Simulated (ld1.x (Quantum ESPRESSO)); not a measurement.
**Te: generating and testing a PAW potential**

Task: generate the file, and judge it by its errors in other configurations, its logarithmic derivatives, its ghosts and its cutoff.

The numbers are computed with ld1.x (Quantum ESPRESSO) 7.5 (LDA (PW92), scalar-relativistic, spin-unpolarised reference atom).

## Step 1: Starting point

The settings as typed:

| Quantity | Value |
| --- | --- |
| element | tellurium (Te, Z = 52) |
| type | PAW |
| frozen core | [Ar] 3d10 |
| valence charge | 24 |
| reference configuration | 4s2 4p6 4d10 5s2 5p4 |
| partial waves | 4s (bound): rcut 1.15, rcutus 1.30 bohr; 5s (bound): rcut 1.15, rcutus 1.30 bohr; 4p (bound): rcut 1.05, rcutus 1.35 bohr; 5p (bound): rcut 1.05, rcutus 1.35 bohr; 4d (bound): rcut 1.20, rcutus 1.60 bohr; 4d channel at -2.5 Ry: rcut 1.20, rcutus 1.60 bohr |
| local potential | all-electron potential smoothed inside 1.20 bohr (lloc = -1) |
| core correction | not asked for |
| augmentation charge | BESSEL, radius 1.20 bohr |

## Step 2: The generation run

Contents of Te.in:

```
 &input
   title='Te', zed=52., rel=1, dft='PW', iswitch=3,
   config='[Kr] 4d10 5s2 5p4',
   nld=3, rlderiv=1.75, eminld=-14.0, emaxld=5.0, deld=0.04
 /
 &inputp
   pseudotype=3, lpaw=.true., tm=.true., lloc=-1, rcloc=1.20,
   nlcc=.false.,
   which_augfun='BESSEL', rmatch_augfun=1.20,
   file_pseudopw='Te.UPF', file_wfcaegen='ae.wfc', file_wfcncgen='nc.wfc', file_beta='beta', file_chi='chi', file_wfcusgen='us.wfc'
 /
6
4S  1  0   2.00   0.00  1.15  1.30  0.0
5S  2  0   2.00   0.00  1.15  1.30  0.0
4P  2  1   6.00   0.00  1.05  1.35  0.0
5P  3  1   4.00   0.00  1.05  1.35  0.0
4D  3  2  10.00   0.00  1.20  1.60  0.0
4D  3  2   0.00  -2.50  1.20  1.60  0.0
 &test
   configts(1)='4s2 4p6 4d10 5s2 5p4'
 /
```

Launch:

```
$ ld1.x < Te.in > Te.out
```

Output in Te.out (without the banner and most projector matrices):

```text
     Program LD1 v.7.5
     --------------------------- All-electron run ----------------------------

     Te
     scalar relativistic calculation

     atomic number is 52.00
     dft =PW   lsd =0 sic =0 latt =0  beta=0.20 tr2=1.0E-14
     Exchange-correlation= PW
                           (   1   4   0   0   0   0   0)
     mesh =1245 r(mesh) =  99.36066 a.u. xmin = -7.00 dx = 0.01250
     1 Ry =  13.60569312 eV, c = 137.03599908

     n l     nl                  e(Ry)          e(Ha)          e(eV)
     1 0     1S 1( 2.00)     -2322.0749     -1161.0374    -31593.4379
     2 0     2S 1( 2.00)      -356.1607      -178.0804     -4845.8134
     2 1     2P 1( 6.00)      -319.9065      -159.9533     -4352.5498
     3 0     3S 1( 2.00)       -70.8393       -35.4197      -963.8184
     3 1     3P 1( 6.00)       -59.0535       -29.5268      -803.4642
     4 0     4S 1( 2.00)       -12.0534        -6.0267      -163.9953
     4 1     4P 1( 6.00)        -8.3933        -4.1967      -114.1969
     3 2     3D 1(10.00)       -41.1810       -20.5905      -560.2962
     4 2     4D 1(10.00)        -3.0649        -1.5325       -41.7006
     5 0     5S 1( 2.00)        -1.1288        -0.5644       -15.3576
     5 1     5P 1( 4.00)        -0.4492        -0.2246        -6.1111

     final scf error:  9.6E-15 reached in  36 iterations

     Etot =  -13577.696645 Ry,   -6788.848323 Ha, -184733.973871 eV

     Ekin =   14222.642565 Ry,    7111.321283 Ha,  193508.910144 eV
     Encl =  -32856.295653 Ry,  -16428.147827 Ha, -447032.675818 eV
     Eh   =    5395.634599 Ry,    2697.817299 Ha,   73411.348555 eV
     Exc  =    -339.678156 Ry,    -169.839078 Ha,   -4621.556751 eV

     normalization and overlap integrals

     s(1S/1S) =  1.000000  <r> =   0.0278  <r2> =    0.0010  r(max) =   0.0181
     s(2S/2S) =  1.000000  <r> =   0.1200  <r2> =    0.0170  r(max) =   0.1014
     s(2P/2P) =  1.000000  <r> =   0.1048  <r2> =    0.0134  r(max) =   0.0810
     s(3S/3S) =  1.000000  <r> =   0.3226  <r2> =    0.1190  r(max) =   0.2934
     s(3P/3P) =  1.000000  <r> =   0.3206  <r2> =    0.1192  r(max) =   0.2861
     s(4S/4S) =  1.000000  <r> =   0.7647  <r2> =    0.6613  r(max) =   0.7038
     s(4P/4P) =  1.000000  <r> =   0.8213  <r2> =    0.7700  r(max) =   0.7399
     s(3D/3D) =  1.000000  <r> =   0.2970  <r2> =    0.1045  r(max) =   0.2372
     s(4D/4D) =  1.000000  <r> =   0.9732  <r2> =    1.1146  r(max) =   0.8076
     s(5S/5S) =  1.000000  <r> =   2.0760  <r2> =    4.9007  r(max) =   1.7749
     s(5P/5P) =  1.000000  <r> =   2.6628  <r2> =    8.2316  r(max) =   2.1679

     ------------------------ End of All-electron run ------------------------

     --------------------- Generating PAW atomic setup --------------------

      Generating local potential from pseudized AE potential:
      Matching radius rcloc =   1.2000

      Local pseudo, rcloc= 1.190 Estimated cut-off energy=    17.60 Ry

      Computing core charge for PAW:

       r > 0.50 : true rho core
       r < 0.50 : rho core = a sin(br)/r    a=  71.73  b=   5.44

      Integrated core pseudo-charge :   8.36
      Wfc-us  4S rcutus= 1.315  Estimated cut-off energy=    32.63 Ry
      Wfc-us  5S rcutus= 1.315  Estimated cut-off energy=    66.48 Ry
      Wfc-us  4P rcutus= 1.348  Estimated cut-off energy=    47.58 Ry
      Wfc-us  5P rcutus= 1.348  Estimated cut-off energy=    88.72 Ry
      Wfc-us  4D rcutus= 1.606  Estimated cut-off energy=    46.95 Ry
      Wfc-us  4D rcutus= 1.606  Estimated cut-off energy=    55.71 Ry

     Required augmentation: BESSEL   radius:    1.200000
     Suggested rho cutoff for augmentation:  68.41 Ry

     Estimated PAW energy = -824.743405 Ryd

     The PAW screened D coefficients
    16.98201    12.40028     0.00000     0.00000     0.00000     0.00000
    12.40028     7.38980     0.00000     0.00000     0.00000     0.00000
     0.00000     0.00000     0.16444     3.09615     0.00000     0.00000
     0.00000     0.00000     3.09615     1.52481     0.00000     0.00000
     0.00000     0.00000     0.00000     0.00000    -2.11368    -1.07410
     0.00000     0.00000     0.00000     0.00000    -1.07410    -0.54765

     The PAW descreened D coefficients (US)
     8.39855     3.78607     0.00000     0.00000     0.00000     0.00000
     3.78607     1.12459     0.00000     0.00000     0.00000     0.00000
     0.00000     0.00000     4.25003    -1.36629     0.00000     0.00000
     0.00000     0.00000    -1.36629    -2.92354     0.00000     0.00000
     0.00000     0.00000     0.00000     0.00000    10.43959     5.68887
     0.00000     0.00000     0.00000     0.00000     5.68887     3.09790

     ------------------- End of pseudopotential generation -------------------

     [... the all-electron block is printed once more ...]


     Computing logarithmic derivative in   1.74199
     Computing logarithmic derivative in   1.74199
     Computing the partial wave expansion
     R is outside the sphere for l=    0 j= 0.00
     R is outside the sphere for l=    0 j= 0.00
     R is outside the sphere for l=    1 j= 0.00
     R is outside the sphere for l=    1 j= 0.00
     R is outside the sphere for l=    2 j= 0.00
     R is outside the sphere for l=    2 j= 0.00

     ---------------------- Testing the pseudopotential ----------------------

     Te
     scalar relativistic calculation

     atomic number is 52.00   valence charge is 24.00
     dft = SLA  PW   NOGX NOGC   lsd =0 sic =0 latt =0  beta=0.20 tr2=1.0E-14
     mesh =1245 r(mesh) =  99.36066 xmin = -7.00 dx = 0.01250

     n l     nl             e AE (Ry)        e PS (Ry)    De AE-PS (Ry)
     1 0     4S   1( 2.00)      -12.05343      -12.05303       -0.00040
     2 1     4P   1( 6.00)       -8.39332       -8.39295       -0.00037
     3 2     4D   1(10.00)       -3.06494       -3.06465       -0.00029
     2 0     5S   1( 2.00)       -1.12876       -1.12871       -0.00006
     3 1     5P   1( 4.00)       -0.44916       -0.44912       -0.00004

     eps = 4.6E-15  iter =  8

     Etot =  -13577.696645 Ry,   -6788.848323 Ha, -184733.973871 eV
     Etotps =  -824.743328 Ry,    -412.371664 Ha,  -11221.204625 eV

     Ekin =     694.418235 Ry,     347.209117 Ha,    9448.041401 eV
     Encl =   -1620.441413 Ry,    -810.220706 Ha,  -22047.228587 eV
     Ehrt =     440.959275 Ry,     220.479637 Ha,    5999.556573 eV
     Ecxc =    -339.679425 Ry,    -169.839712 Ha,   -4621.574012 eV

     ---------------------- End of pseudopotential test ----------------------
```

It took 2.2 s on 1 thread of Neoverse-V2, shared host. (Generation and the later configuration tests together.)

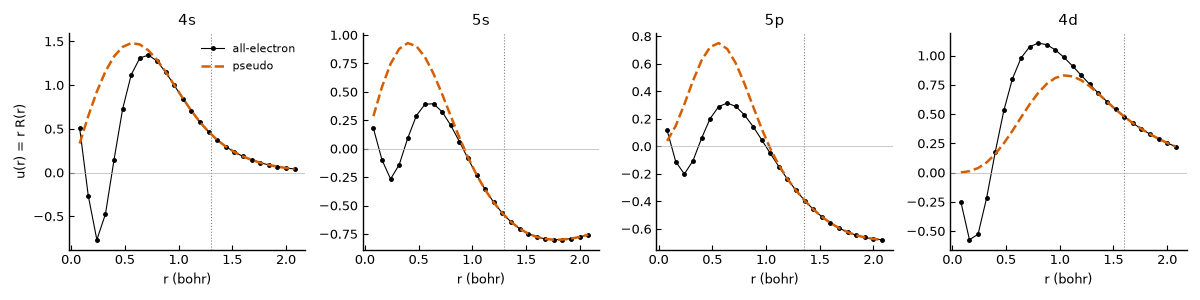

All-electron and pseudo partial waves (4s, 5s, 5p, 4d), with the matching radii dotted. The curves join 26 sampled radii, too few to resolve the innermost nodes.

## Step 3: Testing the new file in other configurations

Contents of Te.test.in:

```
 &input
   title='Te', zed=52., rel=1, dft='PW', iswitch=2,
   config='[Kr] 4d10 5s2 5p4'
 /
 &test
   file_pseudo='Te.UPF', nconf=10,
   configts(1)='4s2 4p6 4d10 5s2 5p4',
   configts(2)='4s2 4p6 4d10 5s2 5p3',
   configts(3)='4s2 4p6 4d10 5s2 5p2',
   configts(4)='4s2 4p6 4d10 5s2 5p1',
   configts(5)='4s2 4p6 4d10 5s2 5p0',
   configts(6)='4s2 4p6 4d10 5s1 5p5',
   configts(7)='4s2 4p6 4d10 5s1 5p4',
   configts(8)='4s2 4p5 4d10 5s2 5p4',
   configts(9)='4s2 4p6 4d10 5s2 5p4', lsdts(9)=1,
   configts(10)='4s2 4p6 4d10 5s2 5p3', lsdts(10)=1
 /
```

Launch:

```
$ ld1.x < Te.test.in > Te.test.out
```

Te.test.out, the pseudopotential blocks:

```text
     ---------------------- Testing the pseudopotential ----------------------

     Te
     scalar relativistic calculation

     atomic number is 52.00   valence charge is 24.00
     dft =SLA  PW   NOGX NOGC   lsd =0 sic =0 latt =0  beta=0.20 tr2=1.0E-14
     mesh =1245 r(mesh) =  99.36066 xmin = -7.00 dx = 0.01250

     n l     nl             e AE (Ry)        e PS (Ry)    De AE-PS (Ry)
     1 0     4S   1( 2.00)      -12.05343      -12.05303       -0.00040
     2 1     4P   1( 6.00)       -8.39332       -8.39295       -0.00037
     3 2     4D   1(10.00)       -3.06494       -3.06465       -0.00029
     2 0     5S   1( 2.00)       -1.12876       -1.12871       -0.00006
     3 1     5P   1( 4.00)       -0.44916       -0.44912       -0.00004

     eps = 4.6E-15  iter =  8

     Etot =  -13577.696645 Ry,   -6788.848323 Ha, -184733.973871 eV
     Etotps =  -824.743328 Ry,    -412.371664 Ha,  -11221.204625 eV

     Ekin =     694.418235 Ry,     347.209117 Ha,    9448.041401 eV
     Encl =   -1620.441413 Ry,    -810.220706 Ha,  -22047.228586 eV
     Ehrt =     440.959275 Ry,     220.479637 Ha,    5999.556572 eV
     Ecxc =    -339.679425 Ry,    -169.839712 Ha,   -4621.574012 eV

     ---------------------- End of pseudopotential test ----------------------

     ---------------------- Testing the pseudopotential ----------------------

     Te
     [...]
     n l     nl             e AE (Ry)        e PS (Ry)    De AE-PS (Ry)
     1 0     4S   1( 2.00)      -12.72131      -12.72114       -0.00017
     2 1     4P   1( 6.00)       -9.06076       -9.06050       -0.00026
     3 2     4D   1(10.00)       -3.73006       -3.72982       -0.00024
     2 0     5S   1( 2.00)       -1.74434       -1.74434        0.00000
     3 1     5P   1( 3.00)       -1.02096       -1.02089       -0.00007

     eps = 4.0E-15  iter = 13

     Etot =  -13576.968285 Ry,   -6788.484143 Ha, -184724.064028 eV
     Etotps =  -824.014829 Ry,    -412.007414 Ha,  -11211.292886 eV
     dEtot_ae =       0.728360 Ry
     dEtot_ps =       0.728499 Ry,   Delta E=      -0.000139 Ry

     [...]
     ---------------------- End of pseudopotential test ----------------------

     ---------------------- Testing the pseudopotential ----------------------

     Te
     [...]
     n l     nl             e AE (Ry)        e PS (Ry)    De AE-PS (Ry)
     1 0     4S   1( 2.00)      -13.48657      -13.48667        0.00011
     2 1     4P   1( 6.00)       -9.82506       -9.82500       -0.00006
     3 2     4D   1(10.00)       -4.48991       -4.48976       -0.00015
     2 0     5S   1( 2.00)       -2.43060       -2.43065        0.00006
     3 1     5P   1( 2.00)       -1.66013       -1.66002       -0.00011

     eps = 4.3E-15  iter = 10

     Etot =  -13575.632948 Ry,   -6787.816474 Ha, -184705.895845 eV
     Etotps =  -822.679223 Ry,    -411.339611 Ha,  -11193.121043 eV
     dEtot_ae =       2.063697 Ry
     dEtot_ps =       2.064105 Ry,   Delta E=      -0.000408 Ry

     [...]
     ---------------------- End of pseudopotential test ----------------------

     ---------------------- Testing the pseudopotential ----------------------

     Te
     [...]
     n l     nl             e AE (Ry)        e PS (Ry)    De AE-PS (Ry)
     1 0     4S   1( 2.00)      -14.33149      -14.33190        0.00040
     2 1     4P   1( 6.00)      -10.66842      -10.66867        0.00025
     3 2     4D   1(10.00)       -5.32643       -5.32642       -0.00001
     2 0     5S   1( 2.00)       -3.17060       -3.17066        0.00007
     3 1     5P   1( 1.00)       -2.35084       -2.35068       -0.00016

     eps = 4.8E-15  iter = 21

     Etot =  -13573.631776 Ry,   -6786.815888 Ha, -184678.668514 eV
     Etotps =  -820.677649 Ry,    -410.338825 Ha,  -11165.888248 eV
     dEtot_ae =       4.064869 Ry
     dEtot_ps =       4.065679 Ry,   Delta E=      -0.000810 Ry

     [...]
     ---------------------- End of pseudopotential test ----------------------

     ---------------------- Testing the pseudopotential ----------------------

     Te
     [...]
     n l     nl             e AE (Ry)        e PS (Ry)    De AE-PS (Ry)
     1 0     4S   1( 2.00)      -15.24530      -15.24596        0.00067
     2 1     4P   1( 6.00)      -11.57994      -11.58062        0.00068
     3 2     4D   1(10.00)       -6.22852       -6.22871        0.00018
     2 0     5S   1( 2.00)       -3.95217       -3.95214       -0.00002
     3 1     5P   1( 0.00)       -3.08034       -3.08013       -0.00020

     eps = 4.1E-15  iter = 12

     Etot =  -13570.919545 Ry,   -6785.459772 Ha, -184641.766720 eV
     Etotps =  -817.964881 Ry,    -408.982440 Ha,  -11128.979150 eV
     dEtot_ae =       6.777101 Ry
     dEtot_ps =       6.778447 Ry,   Delta E=      -0.001347 Ry

     [...]
     ---------------------- End of pseudopotential test ----------------------

     ---------------------- Testing the pseudopotential ----------------------

     Te
     [...]
     n l     nl             e AE (Ry)        e PS (Ry)    De AE-PS (Ry)
     1 0     4S   1( 2.00)      -12.15603      -12.15417       -0.00186
     2 1     4P   1( 6.00)       -8.49511       -8.49452       -0.00059
     3 2     4D   1(10.00)       -3.16286       -3.16225       -0.00061
     2 0     5S   1( 1.00)       -1.18452       -1.18391       -0.00062
     3 1     5P   1( 5.00)       -0.48898       -0.48898        0.00000

     eps = 6.2E-15  iter = 15

     Etot =  -13577.009015 Ry,   -6788.504507 Ha, -184724.618185 eV
     Etotps =  -824.056018 Ry,    -412.028009 Ha,  -11211.853300 eV
     dEtot_ae =       0.687630 Ry
     dEtot_ps =       0.687310 Ry,   Delta E=       0.000321 Ry

     [...]
     ---------------------- End of pseudopotential test ----------------------

     ---------------------- Testing the pseudopotential ----------------------

     Te
     [...]
     n l     nl             e AE (Ry)        e PS (Ry)    De AE-PS (Ry)
     1 0     4S   1( 2.00)      -12.82559      -12.82382       -0.00177
     2 1     4P   1( 6.00)       -9.16419       -9.16368       -0.00051
     3 2     4D   1(10.00)       -3.82948       -3.82888       -0.00060
     2 0     5S   1( 1.00)       -1.80225       -1.80158       -0.00066
     3 1     5P   1( 4.00)       -1.06548       -1.06544       -0.00004

     eps = 4.3E-15  iter = 12

     Etot =  -13576.238194 Ry,   -6788.119097 Ha, -184714.130630 eV
     Etotps =  -823.285021 Ry,    -411.642510 Ha,  -11201.363347 eV
     dEtot_ae =       1.458451 Ry
     dEtot_ps =       1.458307 Ry,   Delta E=       0.000144 Ry

     [...]
     ---------------------- End of pseudopotential test ----------------------

     ---------------------- Testing the pseudopotential ----------------------

     Te
     [...]
     n l     nl             e AE (Ry)        e PS (Ry)    De AE-PS (Ry)
     1 0     4S   1( 2.00)      -13.37357      -13.37509        0.00152
     2 1     4P   1( 5.00)       -9.68175       -9.68310        0.00135
     3 2     4D   1(10.00)       -4.27432       -4.27487        0.00055
     2 0     5S   1( 2.00)       -1.91078       -1.91079        0.00001
     3 1     5P   1( 4.00)       -1.12961       -1.12973        0.00013

     eps = 9.3E-15  iter = 18

     Etot =  -13568.677531 Ry,   -6784.338765 Ha, -184611.262571 eV
     Etotps =  -815.718188 Ry,    -407.859094 Ha,  -11098.411338 eV
     dEtot_ae =       9.019114 Ry
     dEtot_ps =       9.025140 Ry,   Delta E=      -0.006026 Ry

     [...]
     ---------------------- End of pseudopotential test ----------------------

     ---------------------- Testing the pseudopotential ----------------------

     Te
     [...]
     n l     nl             e AE (Ry)        e PS (Ry)    De AE-PS (Ry)
     1 0     4S   1( 1.00)      -12.05130      -12.05084       -0.00046
     2 1     4P   1( 3.00)       -8.39174       -8.39138       -0.00036
     3 2     4D   1( 5.00)       -3.06677       -3.06646       -0.00032
     2 0     5S   1( 1.00)       -1.16028       -1.16014       -0.00014
     3 1     5P   1( 3.00)       -0.48059       -0.48057       -0.00002
     1 0     4S   2( 1.00)      -12.04316      -12.04273       -0.00043
     2 1     4P   2( 3.00)       -8.38256       -8.38209       -0.00047
     3 2     4D   2( 5.00)       -3.05075       -3.05042       -0.00034
     2 0     5S   2( 1.00)       -1.08291       -1.08291        0.00001
     3 1     5P   2( 1.00)       -0.40448       -0.40440       -0.00007

     eps = 7.0E-15  iter = 16

     Etot =  -13577.734432 Ry,   -6788.867216 Ha, -184734.487990 eV
     Etotps =  -824.781152 Ry,    -412.390576 Ha,  -11221.719252 eV
     dEtot_ae =      -0.037787 Ry
     dEtot_ps =      -0.037824 Ry,   Delta E=       0.000037 Ry

     [...]
     ---------------------- End of pseudopotential test ----------------------

     ---------------------- Testing the pseudopotential ----------------------

     Te
     [...]
     n l     nl             e AE (Ry)        e PS (Ry)    De AE-PS (Ry)
     1 0     4S   1( 1.00)      -12.71521      -12.71488       -0.00033
     2 1     4P   1( 3.00)       -9.05567       -9.05538       -0.00029
     3 2     4D   1( 5.00)       -3.73089       -3.73055       -0.00034
     2 0     5S   1( 1.00)       -1.79460       -1.79441       -0.00019
     3 1     5P   1( 3.00)       -1.07238       -1.07234       -0.00005
     1 0     4S   2( 1.00)      -12.70114      -12.70087       -0.00026
     2 1     4P   2( 3.00)       -9.03975       -9.03923       -0.00052
     3 2     4D   2( 5.00)       -3.70297       -3.70259       -0.00038
     2 0     5S   2( 1.00)       -1.65829       -1.65843        0.00013
     3 1     5P   2( 0.00)       -0.93335       -0.93318       -0.00017

     eps = 3.1E-15  iter = 14

     Etot =  -13577.070532 Ry,   -6788.535266 Ha, -184725.455170 eV
     Etotps =  -824.117197 Ry,    -412.058598 Ha,  -11212.685677 eV
     dEtot_ae =       0.626113 Ry
     dEtot_ps =       0.626131 Ry,   Delta E=      -0.000018 Ry

     [...]
     ---------------------- End of pseudopotential test ----------------------
```

Excitation and ionisation energies from 4s2 4p6 4d10 5s2 5p4, with the error of the potential. Spin-polarised rows fill open shells by Hund's rule and count from the unpolarised reference.

```csv
valence configuration,charge,ΔE all-electron (eV),error AE − PS (meV)
4s2 4p6 4d10 5s2 5p3,+1,9.910,-1.9
4s2 4p6 4d10 5s2 5p2,+2,28.078,-5.6
4s2 4p6 4d10 5s2 5p1,+3,55.305,-11
4s2 4p6 4d10 5s2 5p0,+4,92.207,-18
4s2 4p6 4d10 5s1 5p5,0,9.356,+4.4
4s2 4p6 4d10 5s1 5p4,+1,19.843,+2.0
4s2 4p5 4d10 5s2 5p4,+1,122.711,-82
4s2 4p6 4d10 5s2 5p4 (spin-polarised),0,-0.514,+0.5
4s2 4p6 4d10 5s2 5p3 (spin-polarised),+1,8.519,-0.2
```

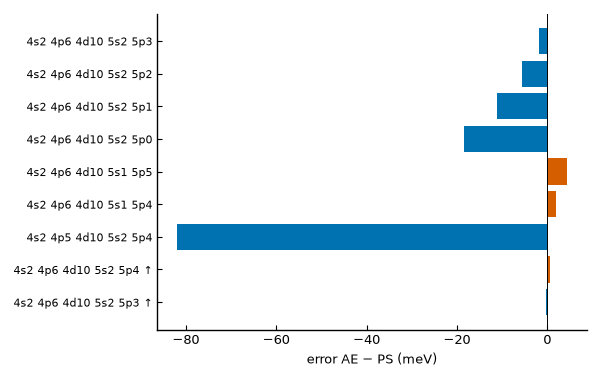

Error of the potential in each test configuration; ↑ marks spin-polarised tests.

## Step 4: Does it scatter like the atom?

Taken from the files of the generation run. The phase is arctan(r·u′/u) with u = r·R, unwrapped, with energies in Ry. A pole is an energy at which the radial function vanishes at the test radius. The pseudo phase is shifted by a multiple of π to meet the all-electron one at the reference energy. Levels narrower than the energy grid can be missing from the poles. Left out: p, where the overlap operator is not positive , so their phases aren't trusted. The last column is the largest difference on the grid between −1 and +1 Ry.

```tsv
channel	radius (bohr)	reference (Ry)	poles AE	poles PS	window around the reference with phases within 0.05 rad (Ry)	largest difference near zero (rad)
s	1.74	-1.13	-11.96	-11.96	the whole range	0.000
d	1.74	-3.06	-2.48	-2.48	below 3.1	0.002
```

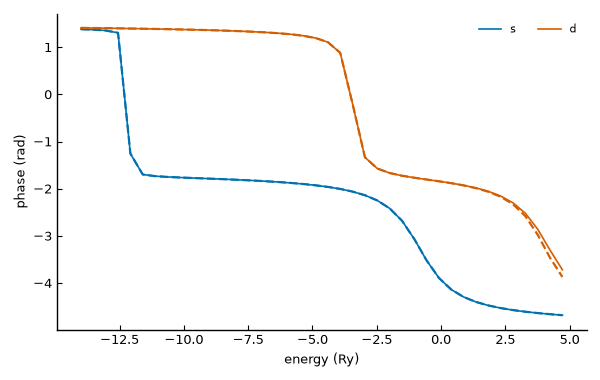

Phases by channel: all-electron solid, pseudo dashed.

## Step 5: Plane-wave convergence, by spherical Bessel functions

This step uses the generator's waves and projectors in a separate script. Basis: spherical Bessel functions vanishing at 20 bohr, q² up to the cutoff; potential fixed at the reference.

No cutoffs are read. The overlap operator is not positive in p (lowest eigenvalue -0.115), so the test is not defined there. The ghost test is not conclusive.

## Step 6: What came out

```
                                                quantity                              value
                                                 cutoffs                     not determined
                                            bound ghosts                     not determined
         largest test error (AE − PS), unpolarised tests  -82 meV, for 4s2 4p5 4d10 5s2 5p4
largest phase difference near zero energy, channels read                          0.002 rad
         lowest eigenvalue of the overlap (Bessel basis)                         -0.115 (p)
```

**Reading.** The overlap operator is not positive definite in p, so a plane-wave run would break down once the basis is large enough. By total energies transferability is fair: the largest error is 82 meV on 122.7 eV, for 4s2 4p5 4d10 5s2 5p4. That test lies far up in energy; among those under 40 eV, nearer to bonding, the largest error is 5.6 meV. No cutoffs are read. Ghosts could not be judged. Near zero energy the phases of the channels with partial waves that could be evaluated agree within 0.002 rad. All of this concerns the isolated atom, not yet a solid.
